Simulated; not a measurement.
## Wurtzite SiC, size series (200 atoms): repeated cells from small to large

Wanted: cost and convergence against size for wurtzite SiC, size series (200 atoms).

Calculated with an electronic-structure code; Kohn-Sham DFT, PBEsol, PAW (set soft_2), plane waves.

**1. The starting structure**

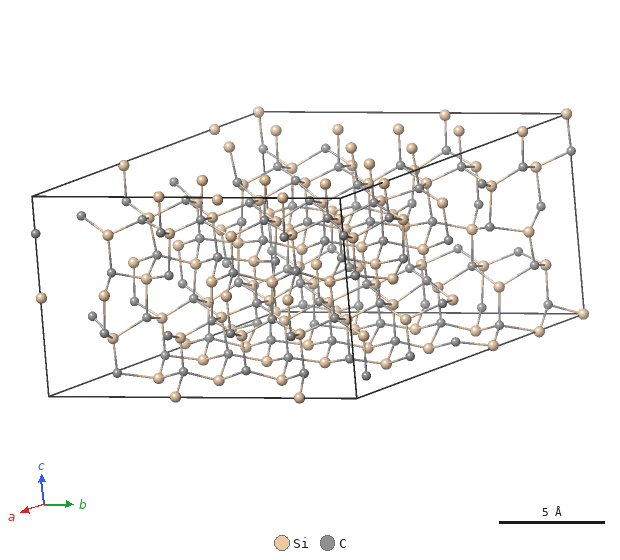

The starting structure, seen slightly off an axis (silicon light orange, carbon grey). Bonds to atoms that aren't drawn are left out. Some periodic images of atoms are drawn too.

The cell holds 200 atoms: 100 Si and 100 C. Its edges and angles: a = 15.380 Å, b = 15.380 Å, c = 10.096 Å, α = 90.0°, β = 90.0°, γ = 120.0°. It derives from SiC (wurtzite), repeated 5×5×2. Wurtzite SiC (a = 3.076 Å, c = 5.048 Å), 5 x 5 x 2 conventional cells; every coordinate displaced by a Gaussian of 0.08 Å.

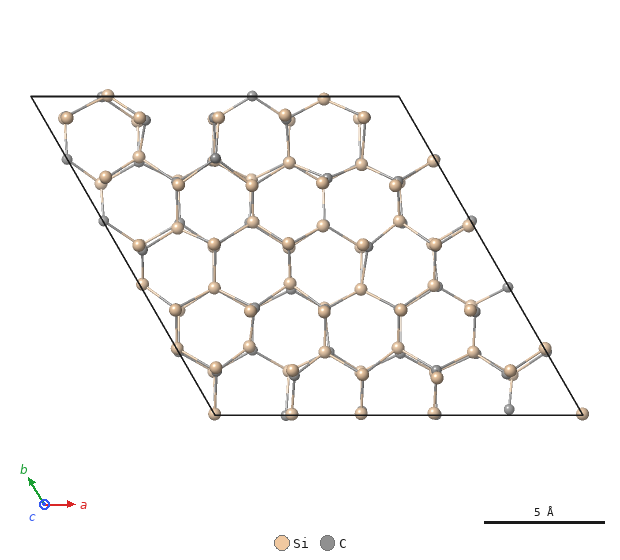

A slice 6 Å thick through the middle of the cell. Bonds to atoms that aren't drawn are left out.

**2. Plane waves, typed cell on a dense mesh**

The typed cell on a k-mesh is the yardstick: it samples like Γ on the cell repeated as often as the mesh has points along each axis. Its own convergence isn't tested.

input.yaml

```yaml
crystal:
  lattice:
    - [15.38, 0.0, 0.0]
    - [-7.69, 13.31947, 0.0]
    - [0.0, 0.0, 10.096]
  atoms:
    - { symbol: Si, position: [0.0072, 0.00252, 0.00204] }
    - { symbol: C, position: [0.06298, 0.13689, 0.06488] }
    - { symbol: Si, position: [0.06554, 0.13664, 0.25402] }
    - { symbol: C, position: [0.00401, 0.00547, 0.30757] }
    - { symbol: Si, position: [0.00079, 0.00345, 0.49234] }
    - { symbol: C, position: [0.0732, 0.13752, 0.56027] }
    - { symbol: Si, position: [0.07697, 0.14874, 0.75154] }
    - { symbol: C, position: [0.00134, 0.00285, 0.81427] }
    - { symbol: Si, position: [0.01074, 0.20269, 0.01031] }
    - { symbol: C, position: [0.07422, 0.3262, 0.06461] }
    - { symbol: Si, position: [0.06617, 0.32833, 0.25338] }
    - { symbol: C, position: [0.00073, 0.19843, 0.31816] }
    - { symbol: Si, position: [0.00195, 0.20921, 0.50632] }
    - { symbol: C, position: [0.06051, 0.33428, 0.55802] }
    - { symbol: Si, position: [0.05747, 0.32962, 0.75984] }
    - { symbol: C, position: [0.00452, 0.2085, 0.82131] }
    - { symbol: Si, position: [0.9964, 0.40915, 7.0e-05] }
    - { symbol: C, position: [0.04578, 0.52075, 0.06232] }
    - { symbol: Si, position: [0.06324, 0.53251, 0.26758] }
    - { symbol: C, position: [0.99682, 0.40124, 0.30716] }
    - { symbol: Si, position: [0.00859, 0.41061, 0.49381] }
    - { symbol: C, position: [0.06177, 0.51763, 0.57335] }
    - { symbol: Si, position: [0.05923, 0.53247, 0.73754] }
    - { symbol: C, position: [0.99351, 0.40321, 0.81957] }
    - { symbol: Si, position: [0.00088, 0.6026, 0.98921] }
    - { symbol: C, position: [0.07736, 0.7277, 0.06101] }
    - { symbol: Si, position: [0.0534, 0.7261, 0.25922] }
    - { symbol: C, position: [0.00215, 0.60928, 0.32213] }
    - { symbol: Si, position: [0.98626, 0.59369, 0.50116] }
    - { symbol: C, position: [0.07281, 0.74214, 0.57509] }
    - { symbol: Si, position: [0.07642, 0.74682, 0.76492] }
    - { symbol: C, position: [0.00939, 0.60361, 0.81649] }
    [... 162 atom lines left out ...]
    - { symbol: Si, position: [0.85789, 0.93131, 0.25201] }
    - { symbol: C, position: [0.791, 0.7912, 0.31099] }
    - { symbol: Si, position: [0.79186, 0.78582, 0.49386] }
    - { symbol: C, position: [0.87636, 0.93462, 0.56129] }
    - { symbol: Si, position: [0.87184, 0.93399, 0.74782] }
    - { symbol: C, position: [0.79851, 0.80131, 0.81376] }
kpoints:
  mp_grid: { grid: [2, 2, 3] }
hamiltonian:
  xc: pbesol
scf:
  occupations: { method: fixed }
output:
  forces: true
  stress: true
  populations: true
  dos:
    method: { smearing: { sigma: 0.08 } }
    de: 0.1
    projected: { site_lists: { C: [C], Si: [Si] } }
  eigenvalues: true
```

Command:

```console
$ dft run input.yaml --threads 4 --pin off --max-ram 15872MiB --backend cpu --events-out ev --progress --plain --runs-dir out
```

Numbers of over 12 decimals in the logs are rounded to 6 here.

What it wrote:

```text
Engine: dft, x86_64-unknown-linux-gnu
Pseudopotentials: kind: paw
Pseudopotential: Si, paw, valence charge 4, recommended cutoff 420 eV (normal), Si.paw
Pseudopotential: C, paw, valence charge 4, recommended cutoff 420 eV (normal), C.paw
[... 3 lines on functional and potentials left out ...]
Crystal: 200 atoms, lattice volume = 2068.200 Å³
Basis set: ecut = 420 eV, 40401 PW (Γ), exchange–correlation on 216×216×144 points (8 copies of the dense FFT grid, shifted against one another)
Bands: 600, of which v1, the nominal top of the filled ones, is band 400 counted from 1 (399 counted from 0)
Symmetry: 1 space group operations
Space group: P1 (ITA 1), of the structure as read, at distance tolerance 1.3e-4 Å
k-points: 8 of 12 (time reversal used)
[... 7 lines on functional and potentials left out ...]
Initial density: superposition of atomic densities (neutral atoms: chi_scale 0, normalization atom), corrected by the library's trained network
Initial wavefunctions: pseudopotential atomic-orbital guess
Functional: x = pbesol(κ = 0.804, μ = 0.123457), c = pbesol(β = 0.046)
SCF iter   1: F=—  HF=-86821.634448 eV  |F-HF|=—  |Δ(HF+E_count)|=         —  Δρ=8.41e-3  dr2=1.95e0  ethr=1.77e-3  ⟨swp⟩=5.0  Hψ=17723  notcnv=0  defer=1579
preconditioner: auto → Resta (q_TF=auto, 2.329 Å⁻¹)  ε∞=4.9  [insulator: Δε(μ)=1.372 eV  Ē_g=11.621 eV  n_scr=438 (ndim 8)  ℏωp=23.1 eV  f_vac=0.000  ε∞_Penn≈4.9]
SCF iter   2: F=—  HF=-86821.096928 eV  |F-HF|=—  |Δ(HF+E_count)|=   5.38e-1  Δρ=2.70e-3  dr2=1.97e-1  ethr=2.44e-4  ⟨swp⟩=3.0  Hψ=8313  notcnv=0  defer=1584
SCF iter   3: F=—  HF=-86821.053484 eV  |F-HF|=—  |Δ(HF+E_count)|=   4.34e-2  Δρ=9.50e-4  dr2=1.76e-2  ethr=2.46e-5  ⟨swp⟩=3.8  Hψ=6470  notcnv=0  defer=1584
SCF iter   4: F=—  HF=-86821.052048 eV  |F-HF|=—  |Δ(HF+E_count)|=   1.44e-3  Δρ=2.56e-4  dr2=1.89e-3  ethr=2.20e-6  ⟨swp⟩=2.0  Hψ=5667  notcnv=0  defer=1584
SCF iter   5: F=—  HF=-86821.051844 eV  |F-HF|=—  |Δ(HF+E_count)|=   2.04e-4  Δρ=6.48e-5  dr2=6.92e-5  ethr=2.36e-7  ⟨swp⟩=2.0  Hψ=6340  notcnv=0  defer=1582
SCF iter   6: F=—  HF=-86821.052241 eV  |F-HF|=—  |Δ(HF+E_count)|=   3.96e-4  Δρ=1.91e-5  dr2=9.13e-6  ethr=8.65e-9  ⟨swp⟩=2.0  Hψ=7452  notcnv=0  defer=1569
SCF iter   7: F=—  HF=-86821.052242 eV  |F-HF|=—  |Δ(HF+E_count)|=   1.21e-6  Δρ=5.33e-6  dr2=8.18e-7  ethr=1.14e-9  ⟨swp⟩=2.0  Hψ=6434  notcnv=0  defer=1569
SCF iter   8: F=-86821.052242 eV  HF=-86821.052242 eV  |F-HF|=1.05e-9  |Δ(HF+E_count)|=   7.31e-9  Δρ=1.37e-6  dr2=3.87e-8  ethr=1.25e-11  ⟨swp⟩=16.0  Hψ=32926  notcnv=0
SCF 1 converged in 8 iterations: F = -86821.052242 eV  dr2 = 3.87e-8
  greatest PAW one-centre occupation: 0.691 electrons in one spin orbital (limit 2), on the C atom at site 127 (counted from 0), in its partial waves of l = 0
SCF converged after 8 iterations
Free energy (F): -86821.052242 eV
Harris-Foulkes:  -86821.052242 eV  (|F-HF|=1.05e-9)
Internal energy: -86821.052242 eV  (E = F + TS)
E sigma→0 (E₀):  -86821.052242 eV
Fermi energy:    9.995071 eV
--- Per-component energies (eV) ---
  E_band       = 2785.264408
  E_kinetic    = 13586.195245
  E_local      = -10784.512681  (includes V_loc(G=0)·N_el)
  E_nonlocal   = 5244.390486
  E_hartree    = 3303.954848
  E_xc         = -10479.445394
  E_vxc        = -10935.181404  (∫ρ·V_xc dr)
  E_paw        = -59437.645608  (= ΣΔE_a)
  E_vpaw       = -933.536188  (= ΣTr[D̂ρ^β])
  E_aug_tail   = 0.001415  (compensation charges beyond the density's cutoff)
  E_ewald      = -28259.256670
  E_core_change = 5.266116  (= ΣΔE_core)
  E_smearing   = -0.000000  (= −TS)
  E_closure    = -0.000000  (closes the sum)
  Σ components = -86821.052242   (vs F -86821.052242, Δ=0.00e0)
--- Forces (eV/Å), atoms counted from 1 ---
  atom   1  Si    -2.77466310     0.61550905    -0.00458985
  atom   2  C      5.28602852    -2.89680875     0.72777199
  atom   3  Si     1.28837573     0.14976541    -0.88852789
  atom   4  C     -2.90335082    -0.85727491     0.92208609
  atom   5  Si     1.13248196     0.76487748     1.24170095
  atom   6  C     -1.65866703     0.97746157     0.80380374
  atom   7  Si    -1.22307479    -3.50372566    -0.84163151
  atom   8  C      0.45382164     1.42856836     0.38282798
  atom   9  Si    -5.32833927    -0.36499553    -2.43396349
  atom  10  C     -3.07420234     2.94415678     1.44001054
  atom  11  Si    -1.52809794     0.41501720    -1.27699652
  atom  12  C     -0.23823802     0.67775827    -0.09096340
  atom  13  Si    -0.52002392    -4.08948014    -1.31242487
  atom  14  C      1.99981440     1.63781645     1.76288501
[...]
atom 199  Si    -1.09174519     0.11799149    -0.11393244
  atom 200  C     -0.56135845    -1.28077146    -3.18922780
  max |Σ_I F_I| component: 9.27e-5 eV/Å
--- Stress (GPa, compression-positive) ---
        3.357845      -0.045393      -1.366537
       -0.045393       9.094300      -0.068907
       -1.366537      -0.068907       5.145572
  P = ⅓ Tr σ = 5.8659 GPa (58.659 kbar)
--- Band table (eV; the first three rows and the last of 8) ---
  k-point 0: bands = ["-6.3880", "-5.8949", "-5.8380", "-5.7210", [... 584 levels ...], "17.2247", "17.2354", "17.2469", "17.2700", "17.3050", "17.3136", "17.3462", "17.3622", "17.3746", "17.4142", "17.4277", "17.4695"]
[...]
--- Löwdin populations: 200 sites ---
  site symbol       q [e]
     0     Si      2.9527
     1      C      5.0159
     2     Si      2.8947
[...]
199      C      4.9900
  spilling = 0.010488 (of n_electrons = 800.000000)
```

Elapsed: 7.1 min, on 4 threads of Intel Xeon 6975P-C (Granite Rapids), shared host; peak memory 9.5 GiB; 27 min of CPU time.

The column dr2 measures how far the density is from self-consistency, as an energy; F and HF (Harris–Foulkes) agree once it is small.

The program notes that it cut back its work space to fit the memory limit.

Read from the output:

* free energy: -86821.0522 eV
* free energy per atom: -434.1053 eV/atom
* SCF cycles: 8
* pressure: 5.866 GPa
* r.m.s. force component: 2.438 eV/Å
* longest force: 11.34 eV/Å
* Fermi energy: 9.995 eV
* gap (highest filled to lowest empty level): 1.388 eV
* spilling of the projection: 0.01049

The r.m.s. force component of 2.4 eV/Å sets the scale for the differences below.

**3. Plane waves, 200 atoms**

The typed cell is solved at Γ alone, the coarsest sampling of the series.

input.yaml, the sections that differ from step 2:

```yaml
kpoints:
  mp_grid: { grid: [1, 1, 1] }
output:
  forces: true
  eigenvalues: true
# crystal, hamiltonian, scf: as in step 2
```

The job ended after 15 s (4 threads; peak memory 3.3 GiB).

It converged in 8 SCF cycles; the log is left out.

The energy lies 8.41 meV/atom above the dense-mesh reference.

**4. Support functions, 200 atoms**

The typed cell is solved at Γ alone, now in support functions.

This step: Kohn-Sham DFT, PBEsol, PAW (set soft_2), localised support functions (medium).

Edit input.yaml of step 3 so:

```diff
@@ -13,2 +13,4 @@
   occupations: { method: fixed }
+  eigensolver: { kind: { support_functions: { accuracy: medium } } }
+  max_iter: 150
 output:
```

What it wrote:

```text
Warning: scf.eigensolver.kind.support_functions: disabling space-group detection — the functions' gradient is summed over unrotated k-points, so no spatial operation reduces the k-mesh or symmetrises the density; time reversal is kept, so that k and −k are solved as one point where they differ and the mesh holds both, and exact exchange and, on two spinor components, a DFT+U term hold to it where the run has them: [...]
settings of this run that can trade accuracy for cost: scf.eigensolver.kind.support_functions [...]
[...]
Crystal: 200 atoms, lattice volume = 2068.200 Å³
Basis set: ecut = 420 eV, 40401 PW (Γ), exchange–correlation on 216×216×144 points (8 copies of the dense FFT grid, shifted against one another)
Bands: 480, of which v1, the nominal top of the filled ones, is band 400 counted from 1 (399 counted from 0)
Symmetry: 1 space group operations
k-points: 1
[...]
SCF iter   1: F=—  HF=-86896.212050 eV  |F-HF|=—  |Δ(HF+E_count)|=         —  Δρ=1.40e-1  dr2=5.07e2  ethr=1.00e-1
[...]
SCF iter   8: F=—  HF=-86819.690872 eV  |F-HF|=—  |Δ(HF+E_count)|=   9.89e-3  Δρ=2.67e-5  dr2=2.10e-5  ethr=2.42e-8  κ⁻¹=4.4e-7(r=6)
SCF iter   9: F=-86819.697215 eV  HF=-86819.697216 eV  |F-HF|=8.59e-7  |Δ(HF+E_count)|=   6.34e-3  Δρ=8.71e-6  dr2=1.76e-6  ethr=2.62e-9
SCF 1 converged in 9 iterations: F = -86819.761952 eV  dr2 = 1.76e-6
[...]
SCF converged after 9 iterations
Stability not checked: this state was not tested for a lower state beside it, because the mixer in use, unlike msr1, does not test its closes by its own steps (another_mixer; see scf.mixing.algorithm and scf.lower_state_search)
Free energy (F): -86819.761952 eV
[...]
Internal energy: -86819.761952 eV  (E = F + TS)
E sigma→0 (E₀):  -86819.761952 eV
Fermi energy:    10.012616 eV
[...]
Σ components = -86819.761952   (vs F -86819.761952, Δ=0.00e0)
--- Forces (eV/Å), atoms counted from 1 ---
  atom   1  Si    -2.81693568     0.58955409     0.08463533
  atom   2  C      5.32729189    -2.86823864     0.68389241
  atom   3  Si     1.28003595     0.16641722    -0.86573091
  atom   4  C     -2.94606830    -0.87084513     0.84720624
[...]
atom 200  C     -0.58378697    -1.29207755    -3.21586200
  max |Σ_I F_I| component: 1.88e-2 eV/Å
--- Band table (eV) ---
[...]
```

Elapsed: 90 s, on 4 threads; peak memory 5.3 GiB.

The program notes that the band table was not solved further than the SCF left it and it switched symmetry off.

The energy lies 6.45 meV/atom above the dense-mesh reference, and 2.0 meV/atom below plane waves of the same size, an offset between the two bases that leaves the sampling error alike.

**5. Plane waves, 400 atoms**

The cell is repeated and solved at Γ in plane waves, whose cost grows towards the cube of the size.

This step: Kohn-Sham DFT, PBEsol, PAW (set soft_2), plane waves.

input.yaml, the sections that differ from step 4:

```yaml
crystal:
  lattice:
    - [15.38, 0.0, 0.0]
    - [-7.69, 13.31947, 0.0]
    - [0.0, 0.0, 10.096]
  atoms:
    [... the 200 atom lines of step 2 ...]
  supercell: [1, 1, 2]
scf:
  occupations: { method: fixed }
# kpoints, hamiltonian, output: as in step 4
```

It took 72 s on 4 threads; peak memory 8.7 GiB; 4.7 min of CPU time.

The program repeats the typed cell 1×1×2 times, 400 atoms in all; totals in the log are those of the whole repeated cell, and force differences are taken after averaging over the copies of each atom.

The program notes that it cut back its work space to fit the memory limit.

It converged in 8 SCF cycles; the log is left out.

The energy lies 9.57 meV/atom above the dense-mesh reference.

**6. Support functions, 400 atoms**

The repeated cell is solved at Γ in support functions.

This step: Kohn-Sham DFT, PBEsol, PAW (set soft_2), localised support functions (medium).

Edit input.yaml of step 5 so:

```diff
@@ -14,2 +14,4 @@
   occupations: { method: fixed }
+  eigensolver: { kind: { support_functions: { accuracy: medium } } }
+  max_iter: 150
 output:
```

What it wrote:

```text
[...]
Crystal: 400 atoms, lattice volume = 4136.401 Å³
Basis set: ecut = 420 eV, 80899 PW (Γ), exchange–correlation on 216×216×270 points (8 copies of the dense FFT grid, shifted against one another)
Bands: 960, of which v1, the nominal top of the filled ones, is band 800 counted from 1 (799 counted from 0)
Symmetry: 1 space group operations
k-points: 1
[...]
Eigensolver: Support functions (medium, 72×72×90 points, laid for a spacing of at most 0.228497 Å, radius 3.440813 Å, 2 species' potentials softened for the grid, 2 wholly corrected for its errors in the mean over positions, 2 with the egg-box correction, energy correction by stochastic trace)
[...]
SCF iter   1: F=—  HF=-173791.567305 eV  |F-HF|=—  |Δ(HF+E_count)|=         —  Δρ=1.40e-1  dr2=1.02e3  ethr=1.00e-1
[...]
SCF iter   8: F=—  HF=-173638.883240 eV  |F-HF|=—  |Δ(HF+E_count)|=   2.13e-2  Δρ=2.46e-5  dr2=4.47e-5  ethr=2.48e-8  κ⁻¹=8.1e-7(r=6)
SCF iter   9: F=-173638.897869 eV  HF=-173638.897871 eV  |F-HF|=2.31e-6  |Δ(HF+E_count)|=   1.46e-2  Δρ=9.82e-6  dr2=4.50e-6  ethr=2.80e-9
SCF 1 converged in 9 iterations: F = -173639.050440 eV  dr2 = 4.50e-6
[...]
SCF converged after 9 iterations
[...]
Free energy (F): -173639.050440 eV
[...]
Internal energy: -173639.050440 eV  (E = F + TS)
E sigma→0 (E₀):  -173639.050440 eV
Fermi energy:    10.011303 eV
[...]
Σ components = -173639.050440   (vs F -173639.050440, Δ=0.00e0)
--- Forces (eV/Å), atoms counted from 1 ---
  atom   1  Si    -2.80769642     0.61614913     0.01216704
  atom   2  C      5.29839208    -2.90084110     0.70256357
  atom   3  Si     1.28096159     0.14936171    -0.86792630
  atom   4  C     -2.91767437    -0.86566933     0.90328440
  atom   5  Si     1.14145946     0.75055850     1.27158309
  atom   6  C     -1.64216900     1.03042382     0.77848919
  [... forces on the other 394 atoms ...]
  max |Σ_I F_I| component: 4.69e-2 eV/Å
--- Band table (eV) ---
[... left out ...]
[...]
```

Run time: 3.8 min. Hardware: 4 threads; peak memory 8.2 GiB; 15 min of CPU time.

The program repeats the typed cell 1×1×2 times, 400 atoms in all; totals in the log are those of the whole repeated cell, and force differences are taken after averaging over the copies of each atom.

The energy lies 7.64 meV/atom above the dense-mesh reference, and 1.9 meV/atom below plane waves of the same size, an offset between the two bases that leaves the sampling error alike.

[end of part 1 of 2]

[Logs are printed without paths, hosts, clocks, repeated set-up lines and the standing remarks that a program may print on its own settings, such as how far it seeks lower states.]

[Hosts, paths, dates, database ids (printed as entryN), source tags and the programs' standing remarks are cut or masked in the printed files.]
